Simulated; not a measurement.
Input of the run:

```
crystal:
  lattice:
    - [3.95260408, 0.0, 0.0]
    - [0.0, 3.95260408, 0.0]
    - [0.0, 0.0, 6.68084309]
  atoms:
    - { symbol: Gd, position: [0.0, 0.5, 0.18], spin: 7.0 }
    - { symbol: Gd, position: [0.5, 0.0, 0.82], spin: 7.0 }
    - { symbol: O, position: [0.0, 0.0, 0.0] }
    - { symbol: O, position: [0.5, 0.5, 0.0] }
    - { symbol: Cl, position: [0.0, 0.5, 0.64] }
    - { symbol: Cl, position: [0.5, 0.0, 0.36] }
kpoints:
  mp_grid: { grid: [6, 6, 4], shift: [0, 0, 0] }
magnetization:
  spin_polarized: true
scf:
  occupations: { method: fermi_dirac }
  lower_state_search: "off"
  max_iter: 200
hamiltonian:
  pseudopotentials: { kind: paw }
  xc: r2scan
  hubbard:
    projectors: all-electron-ortho-atomic
    sites: [{ species: Gd, l: f, u_eff: 6.67 }]
basis:
  ecutwfc: 500
  fft_grid_basis: typed
output:
  forces: true
  stress: true
  eigenvalues: true
  bader: true
  populations: true
  elf: true
  write_potential: true
  volumetric_format: npy
  dos:
    e_range: [-12, 8]
    de: 0.05
    projected: { site_lists: { Cl: [Cl], Gd: [Gd], O: [O] } }
checkpoint:
  read: saved_state
```

What will the density of states look like?

There is a gap; over the k points computed it is 4.56 eV. By projected weight, the top eV of the valence band is O 2p (70 %) and Cl 3p (20 %); the bottom eV of the conduction band is Gd 5d (85 %). The gap is of charge-transfer type, from anion p to metal d states. The upper group of valence states starts about 4.2 eV under the valence-band top, with a gap beneath it; it holds about 24 electrons a cell. The two spin channels differ: the cell has a net moment of 14.0 μB, with spin up in the majority.

The structure was built from a prototype or by substitution, so it need not be a known phase. The atoms aren't at rest in this cell (largest force 1.2 eV/Å), so the relaxed material can differ. Spin-orbit coupling is left out, which matters for Gd.

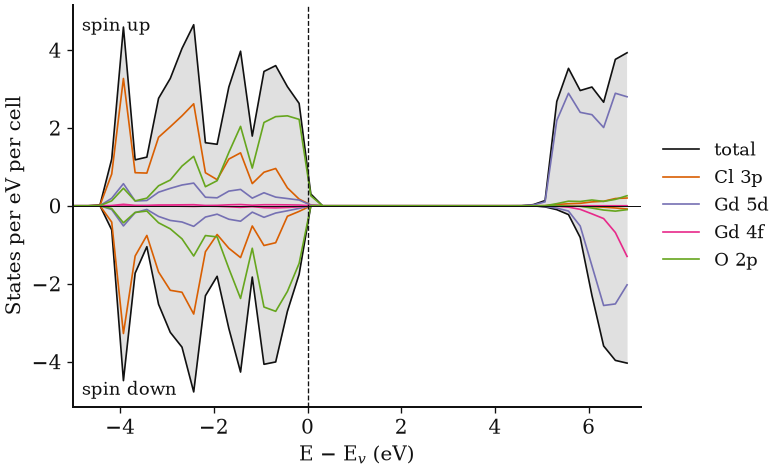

Density of states. Energies are counted from the top of the valence band. The partial curves are projected on Löwdin-orthogonalised atomic shells. Spin-down states are drawn negative.

Run time: the calculation behind this (6 atoms in its input) took 52 s (wall time) on one thread (processor not recorded). The program was a development build.
